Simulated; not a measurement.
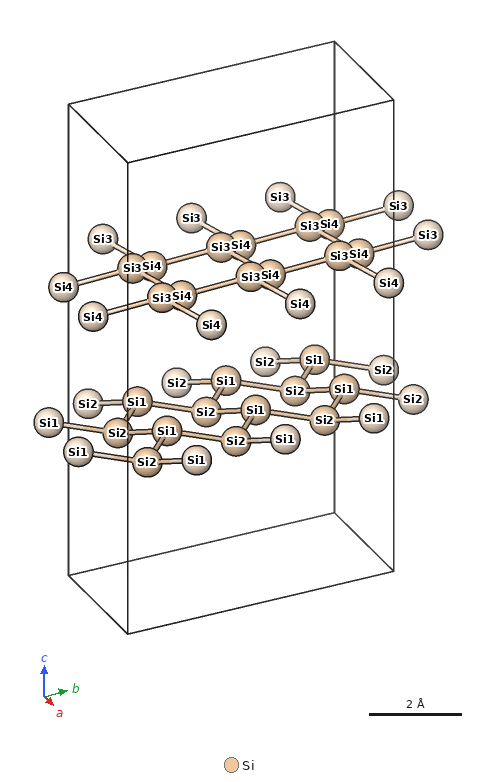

*The structure as given in the input (ball-and-stick view of the 2 × 3 repeat of the cell, with the vacuum cut short, seen slightly off an axis; neighbours outside the cell are drawn fainter; atoms are numbered from 1 in the order of the input). An atom can appear more than once, as a periodic image.*

## Single-point calculation, with input and output: Si

System: Si (slab, 4 atoms in the cell).
Method: DFT, PBE, dispersion d3bj, plane waves, PAW, no spin polarisation.

Some settings of this run were made unusual or wrong on purpose. Figures and captions count atoms from 1; the log counts them from 0 in places.

**Input file**
```yaml
crystal:
  lattice:
    - [2.69304165, 0.0, 0.0]
    - [-1.34652083, 2.33224248, 0.0]
    - [0.0, 0.0, 12.911288]
  atoms:
    - { symbol: Si, position: [0.3333333333, 0.6666666667, 0.2695814702] }
    - { symbol: Si, position: [0.6666666667, 0.3333333333, 0.243972561] }
    - { symbol: Si, position: [0.6666666667, 0.5, 0.5256089091] }
    - { symbol: Si, position: [0.3333333333, 0.8333333333, 0.5] }
basis:
  ecutwfc: 420
kpoints:
  mp_grid: { grid: [9, 9, 1] }
hamiltonian:
  xc: pbe
  dispersion: d3bj
scf:
  occupations: { method: gaussian, width: 0.1 }
  max_iter: 80
output:
  forces: true
  eigenvalues: true
efield:
  axis: 3
  dipole_correction: true
  ramp_width: 0.04
```

Launch command:
```bash
dft run input.yaml --threads 4 --pin off --max-ram 12288MiB --backend cpu --events-out ev --progress --plain --runs-dir out
```

**The program's output**
```
Engine: dft, aarch64-unknown-linux-gnu
Pseudopotentials: kind: paw
Pseudopotential: Si, paw, valence charge 4, recommended cutoff 420 eV (normal), Si.paw
Functional definition: PBE
  parameter kappa = 0.804
  parameter beta = 0.06672455060314922
  exchange = pbe_x(kappa = kappa, mu = beta*pi^2/3)
  correlation = pbe_c(beta = beta)
Crystal: 4 atoms, lattice volume = 81.094 Å³
Basis set: ecut = 420 eV, 1597 PW (Γ), exchange–correlation on 40×40×180 points (8 copies of the dense FFT grid, shifted against one another)
Bands: 12, of which v1, the nominal top of the filled ones, is band 8 counted from 1 (7 counted from 0)
Symmetry: 1 space group operations
k-points: 41 of 81 (time reversal used)
Non-local potential: Si, projectors of the file, l = 0: 2, l = 1: 2, l = 2: 2
PAW form: soft (Blöchl's): semilocal exchange-correlation on the pseudo side does not see the compensation charge
PAW one-centre angular grid: Si, 110 points (default); XC on 64 Gauss nodes
Initial density: superposition of atomic densities (neutral atoms: chi_scale 0, normalization atom), corrected by the library's trained network
Initial wavefunctions: pseudopotential atomic-orbital guess
Functional: x = pbe(κ = 0.804, μ = 0.2195149727645171), c = pbe(β = 0.06672455060314922)
SCF iter   1: F=—  HF=-2496.860893 eV  |F-HF|=—  |Δ(HF+E_count)|=         —  Δρ=1.65e-2  dr2=1.13e0  ethr=1.77e-3  p=-0.000 e·Å  D=-5.13e-4 V/Å  ΔV_dip=0.01 eV  dr2_dipole=1.03e-5  V_vac-E_F(+/−)=5.32/5.35 eV  ⟨swp⟩=10.0  Hψ=5040  notcnv=0
efield: sawtooth ramp at fractional position 0.8648 (placed from the atoms, in the widest stretch of the axis that holds none; the zero of the levels goes with the place), width 0.0400; the density the first Hamiltonian is built on has a dipole p = -0.000 e·Å; the dipole correction subtracts the counter field D = -5.13e-4 V/Å, which shifts the + side's vacuum level by +0.01 eV against the − side's; the planar-averaged density in the ramp window peaks in size at 1.4e-3 e/Å³
preconditioner: auto → LDOS  [insulator: Δε(μ)=0.320 eV  Ē_g=9.953 eV  σ=0.100 eV  W_gap=0.67  n_scr=8 (ndim 8)  ℏωp=16.5 eV  f_vac=0.396  D(μ)=0.89/eV (n_scr^D=4)  ε∞_Penn≈3.7  β→1.0]
SCF iter   2: F=—  HF=-2497.987896 eV  |F-HF|=—  |Δ(HF+E_count)|=    1.13e0  Δρ=3.65e-2  dr2=9.06e0  ethr=1.77e-3  p=0.002 e·Å  D=4.91e-3 V/Å  ΔV_dip=-0.06 eV  dr2_dipole=2.78e-3  V_vac-E_F(+/−)=1.88/1.95 eV  ⟨swp⟩=5.6  Hψ=1877  notcnv=0  defer=4  recentre
SCF iter   3: F=—  HF=-2496.689141 eV  |F-HF|=—  |Δ(HF+E_count)|=    1.30e0  Δρ=6.11e-3  dr2=1.49e-1  ethr=1.77e-3  p=-0.001 e·Å  D=-1.39e-3 V/Å  ΔV_dip=0.02 eV  dr2_dipole=2.82e-5  V_vac-E_F(+/−)=4.46/4.46 eV  ⟨swp⟩=5.2  Hψ=2023  notcnv=0  defer=4
SCF iter   4: F=—  HF=-2496.665035 eV  |F-HF|=—  |Δ(HF+E_count)|=   2.41e-2  Δρ=1.09e-3  dr2=2.40e-3  ethr=9.29e-4  p=0.001 e·Å  D=1.19e-3 V/Å  ΔV_dip=-0.02 eV  dr2_dipole=1.09e-4  V_vac-E_F(+/−)=3.56/3.58 eV  ⟨swp⟩=2.7  Hψ=940  notcnv=0  defer=4
SCF iter   5: F=—  HF=-2496.664758 eV  |F-HF|=—  |Δ(HF+E_count)|=   2.76e-4  Δρ=3.12e-4  dr2=1.68e-4  ethr=1.50e-5  p=-0.000 e·Å  D=-3.74e-4 V/Å  ΔV_dip=0.00 eV  dr2_dipole=3.50e-5  V_vac-E_F(+/−)=3.56/3.55 eV  ⟨swp⟩=2.7  Hψ=918  notcnv=0  defer=4
SCF iter   6: F=—  HF=-2496.664802 eV  |F-HF|=—  |Δ(HF+E_count)|=   4.40e-5  Δρ=1.58e-4  dr2=1.08e-4  ethr=1.05e-6  p=0.000 e·Å  D=6.65e-4 V/Å  ΔV_dip=-0.01 eV  dr2_dipole=6.62e-5  V_vac-E_F(+/−)=3.53/3.54 eV  ⟨swp⟩=2.6  Hψ=887  notcnv=0  defer=4
SCF iter   7: F=—  HF=-2496.664792 eV  |F-HF|=—  |Δ(HF+E_count)|=   1.06e-5  Δρ=4.34e-5  dr2=1.61e-6  ethr=6.77e-7  p=0.000 e·Å  D=2.02e-5 V/Å  ΔV_dip=-0.00 eV  dr2_dipole=5.41e-9  V_vac-E_F(+/−)=3.53/3.53 eV  ⟨swp⟩=2.5  Hψ=723  notcnv=0  defer=4
SCF iter   8: F=—  HF=-2496.664836 eV  |F-HF|=—  |Δ(HF+E_count)|=   4.46e-5  Δρ=1.12e-5  dr2=2.89e-7  ethr=1.01e-8  p=0.000 e·Å  D=3.12e-5 V/Å  ΔV_dip=-0.00 eV  dr2_dipole=4.36e-8  V_vac-E_F(+/−)=3.52/3.52 eV  ⟨swp⟩=3.1  Hψ=1104  notcnv=0  defer=4
SCF iter   9: F=-2496.664836 eV  HF=-2496.664836 eV  |F-HF|=1.96e-8  |Δ(HF+E_count)|=   4.15e-8  Δρ=3.47e-6  dr2=2.08e-8  ethr=6.25e-10  p=0.000 e·Å  D=7.90e-6 V/Å  ΔV_dip=-0.00 eV  dr2_dipole=3.25e-9  V_vac-E_F(+/−)=3.52/3.52 eV  ⟨swp⟩=9.8  Hψ=3165  notcnv=0
WARN: efield: at this solve's end the planar-averaged density reaches 1.47e-4 e/Å³ inside the ramp window [0.7873, 0.9822] (bound 1e-5 e/Å³); the window's nearer edge stands 3.38 Å from this solve's nearest atom along the axis. Its work functions, free energy, forces, stress, dipole, levels and responses can be off, and this figure does not tell by how much. The cell may have no vacuum along `efield.axis`. A short vacuum, a low `basis.ecutwfc` or `basis.ecutrho_ratio` and negative occupations (`scf.occupations.method`) can put density there. See the manual's quickstart, § The vacuum guard
SCF 1 converged in 9 iterations: F = -2496.664836 eV  dr2 = 2.08e-8
  greatest PAW one-centre occupation: 0.888 electrons in one spin orbital (limit 2), on the Si atom at site 2 (counted from 0), in its partial waves of l = 0
SCF converged after 9 iterations
Free energy (F): -2496.664836 eV
Harris-Foulkes:  -2496.664836 eV  (|F-HF|=1.96e-8)
Internal energy: -2496.660229 eV  (E = F + TS)
E sigma→0 (E₀):  -2496.662533 eV
Entropy (-TS):   -0.004608 eV (-1.152 meV/atom)
Fermi energy:    5.514745 eV
Dipole field:    D = -0.000112 V/Å  (p = -0.000050 e·Å, saw-weighted, corrected)
Work function:   Φ+ = 3.5231 eV (in doubt: plateau slope 1.6e-2 eV/Å)   Φ− = 3.5226 eV
Levels:          The Fermi level and band energies are counted from a zero that moves with the ramp; work functions are not
Vacuum region:   at the solve's end the planar-averaged density reaches 1.47e-4 e/Å³ inside the ramp window [0.7873, 0.9822] (bound 1e-5 e/Å³)
--- Per-component energies (eV) ---
  E_band       = -20.412068
  E_kinetic    = 243.655841
  E_local      = -2387.015673  (includes V_loc(G=0)·N_el)
  E_nonlocal   = 171.784077
  E_hartree    = 1098.418619
  E_xc         = -254.999452
  E_vxc        = -228.915324  (∫ρ·V_xc dr)
  E_paw        = -2061.151359  (= ΣΔE_a)
  E_vpaw       = -16.763376  (= ΣTr[D̂ρ^β])
  E_aug_tail   = 0.000031  (compensation charges beyond the density's cutoff)
  E_efield     = 0.000000  (sawtooth field / dipole correction)
  E_vefield    = 0.000000  (∫n·V_field dr)
  E_ewald      = 694.366247
  E_disp       = -1.718561  (pairwise vdW)
  E_smearing   = -0.004608  (= −TS)
  E_closure    = 0.000000  (closes the sum)
  Σ components = -2496.664836   (vs F -2496.664836, Δ=0.00e0)
--- Forces (eV/Å), atoms counted from 1 ---
  atom   1  Si     0.00296095     0.02670683    19.65129809
  atom   2  Si    -0.04211661     0.04110996   -19.32405317
  atom   3  Si     0.01454336    -0.05702925    19.32412695
  atom   4  Si     0.02460884    -0.01078899   -19.65118985
  max |Σ_I F_I| component: 1.82e-4 eV/Å
--- Band table (eV; the first three rows and the last of 41) ---
  k-point 0: bands = ["-11.8512", "-11.3567", "-3.2923", "-1.0029", "5.6517", "7.4781", "7.5047", "7.5901", "7.6192", "8.1429", "8.9021", "9.8035"]
  k-point 1: bands = ["-11.5310", "-11.0379", "-2.9922", "-0.7164", "5.4838", "5.7845", "6.0672", "6.4709", "6.6313", "8.4408", "9.1692", "9.9891"]
  k-point 2: bands = ["-10.5775", "-10.0894", "-2.0988", "0.1158", "2.2636", "2.6208", "5.2221", "5.4019", "6.8463", "8.9460", "9.1870", "9.9198"]
  k-point 40: bands = ["-7.7845", "-7.3162", "-2.5328", "-2.1232", "0.5638", "2.1253", "2.3653", "3.0306", "6.0708", "8.0017", "9.4471", "10.4930"]
```

**Outcome**

```json
{"quantity": "outcome", "value": "converged"}
{"quantity": "electrons treated", "value": "16"}
{"quantity": "free energy", "value": "−2496.6648 eV"}
{"quantity": "Fermi energy", "value": "5.515 eV"}
{"quantity": "gap on the k-point mesh", "value": "none (metallic)"}
{"quantity": "largest force (length of the vector)", "value": "19.651 eV/Å"}
{"quantity": "hardware", "value": "4 threads of Arm Neoverse N1, 98 GiB of memory available, shared host"}
{"quantity": "wall time", "value": "3.2 s (CPU time 12 s)"}
{"quantity": "peak memory", "value": "0.37 GiB"}
```

**What went wrong**

This input holds a deliberate fault: a lattice far too small (`crystal.lattice`). The atoms are squeezed together and the pressure is enormous. The run converged all the same; its numbers are those of the faulty input and shouldn't be used. The program warns: the density in the vacuum is higher than it should be, so vacuum levels may be off.
